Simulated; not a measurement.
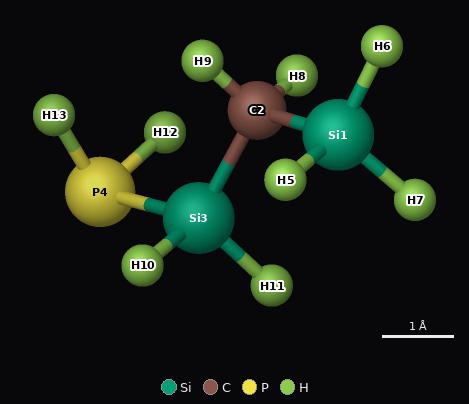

Figure 1. The structure as given in the input (ball-and-stick view, seen at a tilt; atoms are numbered from 1 in the order of the input).

# Two runs on CH₉PSi₂

System: CH₉PSi₂, SMILES [SiH3]C[SiH2]P.
Method of run A: RKS PBE0-D4/def2-TZVPP.

The geometry comes from this level: PBE0-D4/def2-TZVP. Text and figures count atoms from 1; the logs count them from 0 in places.

The input, run A:
```yaml
crystal:
  periodic: [false, false, false]
  atoms:
    - {symbol: Si, position_ang: [-1.462973, 1.402736, -0.751988]}
    - {symbol: C, position_ang: [-0.401704, 0.398512, 0.421470]}
    - {symbol: Si, position_ang: [0.783317, -0.773326, -0.432053]}
    - {symbol: P, position_ang: [2.083929, -2.002087, 0.941914]}
    - {symbol: H, position_ang: [-0.603041, 2.229418, -1.640210]}
    - {symbol: H, position_ang: [-2.376368, 2.308313, -0.003669]}
    - {symbol: H, position_ang: [-2.285458, 0.498950, -1.599638]}
    - {symbol: H, position_ang: [-1.053571, -0.180347, 1.084157]}
    - {symbol: H, position_ang: [0.173650, 1.082196, 1.054487]}
    - {symbol: H, position_ang: [1.698824, -0.004328, -1.318939]}
    - {symbol: H, position_ang: [0.020230, -1.733113, -1.276198]}
    - {symbol: H, position_ang: [1.001518, -2.373463, 1.785524]}
    - {symbol: H, position_ang: [2.442147, -0.888462, 1.749844]}
basis:
  gaussian: {orbitals: def2-TZVPP}
hamiltonian: {xc: pbe0, dispersion: d4}
output: {orbitals: {seedname: orbitals}}
```

Launched with:
```bash
dft run in.yaml --threads 4 --pin off --events-out ev --progress --plain --max-ram 10444MiB
```

Hardware: 4 threads of Arm Neoverse V2, 23 GiB of memory available, shared host.

Output (run A):
```
Functional definition: PBE0
  parameter a = 0.25
  parameter kappa = 0.804
  parameter beta = 0.06672455060314922
  exchange = (1 - a)*pbe_x(kappa = kappa, mu = beta*pi^2/3) + a*exact_x
  correlation = pbe_c(beta = beta)
1593 factors; their error is unknown
mean field evaluation 1: about -26211.9992 eV, gradient 4.9e1 eV
mean field evaluation 2: about -26208.0885 eV, gradient 5.8e1 eV
mean field evaluation 4: about -26217.5530 eV, gradient 2.2e0 eV
mean field evaluation 8: about -26217.5983 eV, gradient 4.9e-2 eV
mean field -26217.59829433 eV, -963.4789663901 hartree, gradient 2.1e-5 eV, S^2 0.000000; 0 other end points of the search recorded, 0 dependent functions left out
reference -26217.59833244 eV, -963.4789677906 hartree; 29, 29 occupied and 254, 254 virtual orbitals, 1593 factors
Total energy: -26217.86950199 eV, -963.4889330877 hartree
```

For run B the input was changed thus:
```diff
-  gaussian: {orbitals: def2-TZVPP}
+  gaussian: {orbitals: def2-SVP}
```

Predict how the results change.

The total energy of run B is 230.8 kcal/mol higher, which measures the change of settings and not a stability. The LUMO goes from 0.23 to 0.60 eV. The basis functions go from 283 to 113.

Output (run B):
```
Functional definition: PBE0
  parameter a = 0.25
  parameter kappa = 0.804
  parameter beta = 0.06672455060314922
  exchange = (1 - a)*pbe_x(kappa = kappa, mu = beta*pi^2/3) + a*exact_x
  correlation = pbe_c(beta = beta)
1284 factors; their error is unknown
mean field evaluation 1: about -26203.5039 eV, gradient 4.0e1 eV
mean field evaluation 2: about -26201.2364 eV, gradient 4.7e1 eV
mean field evaluation 4: about -26207.4107 eV, gradient 1.3e0 eV
mean field evaluation 8: about -26207.5881 eV, gradient 1.8e-1 eV
mean field -26207.58813063 eV, -963.1110996596 hartree, gradient 4.2e-5 eV, S^2 0.000000; 0 other end points of the search recorded, 0 dependent functions left out
reference -26207.58816073 eV, -963.1111007656 hartree; 29, 29 occupied and 84, 84 virtual orbitals, 1284 factors
Total energy: -26207.85933028 eV, -963.1210660627 hartree
```

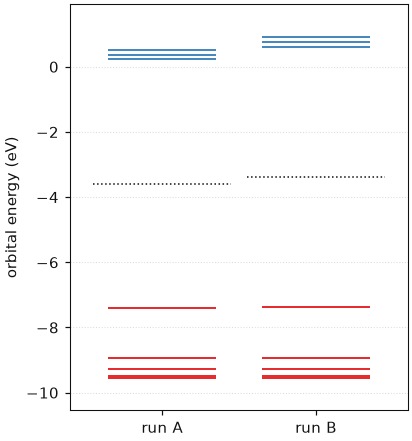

Figure 2. The five highest filled and three lowest empty orbital energies of the two runs; the dotted lines part filled from empty levels. The HOMO–LUMO gap is 7.64 eV in run A and 7.98 eV in run B.

The two runs side by side:

| quantity | run A | run B |
| --- | --- | --- |
| outcome | converged | converged |
| total energy (hartree) | −963.488933 | −963.121066 |
| HOMO (eV) | −7.41 | −7.38 |
| LUMO (eV) | 0.23 | 0.60 |
| basis functions | 283 | 113 |
| wall time (shared host) | 4.7 s | 1.1 s |
